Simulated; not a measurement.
# Simulated STM of Pb(311), part 3 of 3

Aim: Tersoff-Hamann images and vacuum spectra of Pb(311).

Plane-wave DFT, r2SCAN, built-in PAW (the session's first sound run).

So far, work function, upper face (eV): step 2 (relaxing the slab) 3.95; step 3 (images and spectra) 3.91.

## (4) A changed input

Level of this step: plane-wave DFT, r2SCAN, built-in PAW; Tersoff-Hamann images.

A run with a changed input: it repeats the earlier run that gave the images with kpoints.mp_grid.grid from [18, 10, 1] to [5, 3, 1]; its output block differs too.

Input file input.yaml:

```yaml
crystal:
  lattice:
    - [3.50017857, -1.5e-09, 0.0]
    - [-1.7500892825, 5.8043895008, 0.0]
    - [0.0, 0.0, 25.954886934]
  atoms:
    - { symbol: Pb, position: [0.81818182, 0.63636364, 0.327491313] }
    - { symbol: Pb, position: [0.09090909, 0.18181818, 0.3849942086] }
    - { symbol: Pb, position: [0.3534965463, 0.7129430776, 0.4355306059] }
    - { symbol: Pb, position: [0.6204639656, 0.2507219371, 0.5008541609] }
    - { symbol: Pb, position: [0.8924825691, 0.7903975879, 0.5573186264] }
    - { symbol: Pb, position: [0.1496519757, 0.3185090192, 0.6190154654] }
    - { symbol: Pb, position: [0.4282314939, 0.8646429567, 0.6640852458] }
kpoints:
  mp_grid: { grid: [5, 3, 1] }
hamiltonian:
  xc: r2scan
scf:
  occupations: { method: fermi_dirac, width: 0.05 }
  convergence: { dr2_threshold: 1.0e-09 }
  n_extra_bands: 17
efield:
  axis: 3
  dipole_correction: true
  ramp_position: 0.97
  ramp_width: 0.06
output:
  band_densities: [{ e_range: [-0.4, 0] }, { e_range: [0, 0.4] }]
  write_potential: true
  write_density: true
  volumetric_format: npy
```

Launch:

```sh
$ dft run input.yaml --threads 4 --pin off --max-ram 6144MiB --backend cpu --events-out ev --progress --plain --runs-dir out
```

Numbers of over 12 decimals in the logs are rounded to 6 here.

Log:

```text
[...]
Crystal: 7 atoms, lattice volume = 527.310 Å³
Basis set: ecut = 500 eV, 13389 PW (Γ), exchange–correlation on 108×180×768 points (64 copies of the dense FFT grid, shifted against one another)
Bands: 66, of which v1, the nominal top of the filled ones, is band 49 counted from 1 (48 counted from 0)
Symmetry: 1 space group operations
[...]
k-points: 8 of 15 (time reversal used)
[...]
SCF iter   1: F=—  HF=-83445.052285 eV  |F-HF|=—  |Δ(HF+E_count)|=         —  Δρ=4.47e-3  dr2=8.69e-2  dr2_τ=7.25e-3  ethr=1.77e-3  p=-0.006 e·Å  D=-2.17e-3 V/Å  ΔV_dip=0.06 eV  dr2_dipole=3.56e-6  V_vac-E_F(+/−)=3.77/3.72 eV  ⟨swp⟩=7.0  Hψ=2295  notcnv=0  defer=26
[...]
SCF iter  10: F=-83445.054508 eV  HF=-83445.054508 eV  |F-HF|=1.31e-10  |Δ(HF+E_count)|=   2.01e-9  Δρ=2.50e-7  dr2=5.64e-10  dr2_τ=2.49e-11  ethr=1.02e-12  p=-0.008 e·Å  D=-2.72e-3 V/Å  ΔV_dip=0.07 eV  dr2_dipole=2.97e-11  V_vac-E_F(+/−)=3.89/3.82 eV  ⟨swp⟩=13.6  Hψ=2560  notcnv=0
SCF 1 converged in 10 iterations: F = -83445.054508 eV  dr2 = 5.64e-10
[...]
SCF converged after 10 iterations
Free energy (F): -83445.054508 eV
[...]
Internal energy: -83445.023227 eV  (E = F + TS)
E sigma→0 (E₀):  -83445.038868 eV
Entropy (-TS):   -0.031280 eV (-4.469 meV/atom)
Fermi energy:    2.073102 eV
Dipole field:    D = -0.002718 V/Å  (p = -0.007920 e·Å, saw-weighted, corrected)
Work function:   Φ+ = 3.8892 eV   Φ− = 3.8187 eV
[...]
--- Band table (eV; the first three rows and the last of 8) ---
  k-point 0: bands = [... 45 lower, 0.3026, 0.7619, 1.4510, 2.6391, 2.9361, 4.1338, 5.0330, 5.4574, ... 13 higher]
  k-point 1: bands = [... 45 lower, 0.7728, 1.0452, 2.2029, 3.2491, 4.1383, 4.3283, 4.7689, 5.1766, ... 13 higher]
  k-point 2: bands = [... 45 lower, 0.7241, 1.1839, 1.5279, 2.1042, 2.2862, 2.7581, 3.1691, 3.6960, ... 13 higher]
  k-point 7: bands = [... 45 lower, -0.1205, 0.1670, 0.2384, 1.1243, 1.3968, 1.8376, 2.3995, 2.7198, ... 13 higher]
--- Band densities, each state counted as filled ---
  window                                       electrons  max residual (eV)  cut levels
  e_range: [-0.4, 0]                            0.800000             3.2e-6           0
  e_range: [0, 0.4]                             2.133333             3.5e-5           0
```

The job ended after 26 s (4 threads of Arm Neoverse V2, shared host; peak memory 1.9 GiB).

```csv
quantity,this run,earlier run,difference
"work function, upper face (eV)",3.889,3.911,-0.022
"work function, lower face (eV)",3.819,3.870,-0.051
dipole along the normal (e·Å),-0.007920,-0.004638,-0.0033
decay constant at -0.4 V (Å⁻¹),1.153,1.125,0.028
"corrugation at -0.4 V, setpoint from 3.5 Å (Å)",1.054,0.9980,0.056
decay constant at +0.4 V (Å⁻¹),1.098,1.131,-0.033
"corrugation at +0.4 V, setpoint from 3.5 Å (Å)",0.8774,0.7549,0.12
```

What moves beyond 0.01 in its unit (for the dipole 0.5 % and 5e-5 e·Å, for corrugations under 0.1 Å a tenth of their size): dipole along the normal (-0.00328 e·Å), corrugation at +0.4 V, setpoint from 3.5 Å (+0.122 Å), corrugation at -0.4 V, setpoint from 3.5 Å (+0.0561 Å), work function, lower face (-0.0512 eV) and decay constant at +0.4 V (-0.0335 Å⁻¹), among others.

The change shows in the results, which are not taken further.

## (5) The same run with other settings

Another changed input: it repeats the earlier run that gave the images with scf.algorithm to density_mixing, scf.occupations.method from fermi_dirac to gaussian and scf.occupations.width from 0.05 to 0.01; its output block differs too.

input.yaml: that of step 4 with these lines changed.

```diff
@@ -14,3 +14,3 @@
 kpoints:
-  mp_grid: { grid: [5, 3, 1] }
+  mp_grid: { grid: [18, 10, 1] }
 hamiltonian:
@@ -18,5 +18,6 @@
 scf:
-  occupations: { method: fermi_dirac, width: 0.05 }
+  occupations: { method: gaussian, width: 0.01 }
   convergence: { dr2_threshold: 1.0e-09 }
   n_extra_bands: 17
+  algorithm: density_mixing
 efield:
```

Log:

```text
[...]
Crystal: 7 atoms, lattice volume = 527.310 Å³
Basis set: ecut = 500 eV, 13389 PW (Γ), exchange–correlation on 108×180×768 points (64 copies of the dense FFT grid, shifted against one another)
Bands: 66, of which v1, the nominal top of the filled ones, is band 49 counted from 1 (48 counted from 0)
Symmetry: 1 space group operations
[...]
k-points: 92 of 180 (time reversal used)
[...]
SCF iter   1: F=—  HF=-83445.123270 eV  |F-HF|=—  |Δ(HF+E_count)|=         —  Δρ=4.47e-3  dr2=9.40e-2  dr2_τ=7.30e-3  ethr=1.77e-3  p=-0.006 e·Å  D=-2.17e-3 V/Å  ΔV_dip=0.06 eV  dr2_dipole=5.99e-4  V_vac-E_F(+/−)=3.73/3.67 eV  ⟨swp⟩=7.1  Hψ=25974  notcnv=0  defer=346
[...]
SCF iter  10: F=-83445.125146 eV  HF=-83445.125146 eV  |F-HF|=0.00e0  |Δ(HF+E_count)|=   1.22e-9  Δρ=1.61e-7  dr2=2.27e-10  dr2_τ=6.66e-12  ethr=1.02e-12  p=-0.004 e·Å  D=-1.52e-3 V/Å  ΔV_dip=0.04 eV  dr2_dipole=2.69e-11  V_vac-E_F(+/−)=3.90/3.86 eV  ⟨swp⟩=13.7  Hψ=29403  notcnv=0
SCF 1 converged in 10 iterations: F = -83445.125146 eV  dr2 = 2.27e-10
[...]
SCF converged after 10 iterations
Free energy (F): -83445.125146 eV
[...]
Internal energy: -83445.124892 eV  (E = F + TS)
E sigma→0 (E₀):  -83445.125019 eV
Entropy (-TS):   -0.000254 eV (-0.036 meV/atom)
Fermi energy:    2.079527 eV
Dipole field:    D = -0.001521 V/Å  (p = -0.004431 e·Å, saw-weighted, corrected)
Work function:   Φ+ = 3.9042 eV   Φ− = 3.8647 eV
[...]
--- Band table (eV; the first three rows and the last of 92) ---
  k-point 0: bands = [... 45 lower, 0.2470, 0.7272, 1.4216, 2.5820, 2.9033, 4.1186, 4.9975, 5.4311, ... 13 higher]
  k-point 1: bands = [... 45 lower, 0.2813, 0.9587, 1.3531, 2.6679, 3.0973, 3.9906, 5.3319, 5.4231, ... 13 higher]
  k-point 2: bands = [... 45 lower, 0.0253, 1.1127, 1.7353, 2.5864, 3.7541, 3.9967, 5.0579, 5.1046, ... 13 higher]
  k-point 91: bands = [... 45 lower, -0.4797, -0.3543, 0.0275, 0.5222, 2.1269, 2.3615, 2.9141, 3.2639, ... 13 higher]
--- Band densities, each state counted as filled ---
  window                                       electrons  max residual (eV)  cut levels
  e_range: [-0.4, 0]                            1.222222             4.6e-6           0
  e_range: [0, 0.4]                             1.366667             4.6e-4           0
```

Run time: 3.5 min. Hardware: 4 threads; peak memory 4.8 GiB; 14 min of CPU time.

Numbers from this step:

```
energy at zero smearing        : -83445.1250 eV
work function, upper face      : 3.904 eV
work function, lower face      : 3.865 eV
dipole along the normal        : -0.004431 e·Å
step between the vacuum levels : 0.03947 eV
```

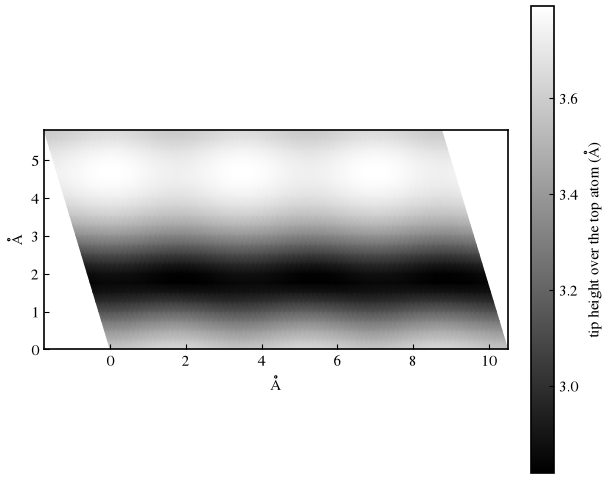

Tip height over the top atom over a1 and a2. Constant current at the density 2.752e-05 e/Å^3, sample bias -0.4 V. The cell is repeated, with its origin at the lower left corner.

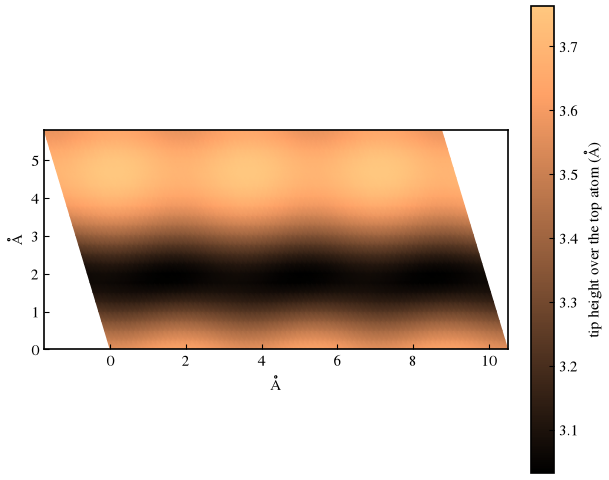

Tip height over the top atom over a1 and a2. Constant current at the density 2.574e-05 e/Å^3, sample bias +0.4 V. The cell is repeated, with its origin at the lower left corner.

```csv
quantity,this run,earlier run,difference
"work function, upper face (eV)",3.904,3.911,-0.0071
"work function, lower face (eV)",3.865,3.870,-0.0052
dipole along the normal (e·Å),-0.004431,-0.004638,2.1e-4
decay constant at -0.4 V (Å⁻¹),1.125,1.125,-1.1e-4
"corrugation at -0.4 V, setpoint from 3.5 Å (Å)",0.9830,0.9980,-0.015
decay constant at +0.4 V (Å⁻¹),1.131,1.131,4.0e-4
"corrugation at +0.4 V, setpoint from 3.5 Å (Å)",0.7381,0.7549,-0.017
```

What moves beyond 0.01 in its unit (for the dipole 0.5 % and 5e-5 e·Å, for corrugations under 0.1 Å a tenth of their size): dipole along the normal (+0.000207 e·Å), corrugation at +0.4 V, setpoint from 3.5 Å (-0.0168 Å) and corrugation at -0.4 V, setpoint from 3.5 Å (-0.015 Å).

## (6) Results

- work function: 3.91 eV
- filled states, sample bias -0.05 V, setpoint the mean density at 3.5 Å: corrugation 0.83 Å, highest over Pb
- filled states, sample bias -0.4 V, setpoint the mean density at 3.5 Å: corrugation 1.00 Å, highest over Pb
- filled states, sample bias -1.2 V, setpoint the mean density at 3.5 Å: corrugation 0.77 Å, highest over Pb
- empty states, sample bias +0.05 V, setpoint the mean density at 3.5 Å: corrugation 0.54 Å, highest over Pb
- empty states, sample bias +0.4 V, setpoint the mean density at 3.5 Å: corrugation 0.75 Å, highest over Pb
- empty states, sample bias +1.2 V, setpoint the mean density at 3.5 Å: corrugation 0.78 Å, highest over Pb

**Reading.** The bright spots lie over Pb in the filled states and over Pb in the empty states, with corrugations from 0.54 to 1.00 Å. Between 3 and 5 Å the density falls as exp(−2κz) with κ from 1.06 to 1.16 Å⁻¹, so the current drops by a factor of 8.3 to 10 per ångström. On this stepped face the corrugation is mostly the profile of the step. Windows of 0.1 eV or less hold few states of the mesh, so their images are sensitive to sampling. The Tersoff-Hamann model takes an s-wave tip and leaves out forces between tip and sample. The in-plane cell was held at the value typed in, not relaxed. Spin-orbit coupling is left out, which matters for the bands of elements this heavy.

[Logs are printed without paths, hosts, clocks, repeated set-up lines and the standing remarks that a program may print on its own settings, such as how far it seeks lower states.]

[Hosts, paths, dates, database ids (printed as entryN), source tags and the programs' standing remarks are cut or masked in the printed files.]
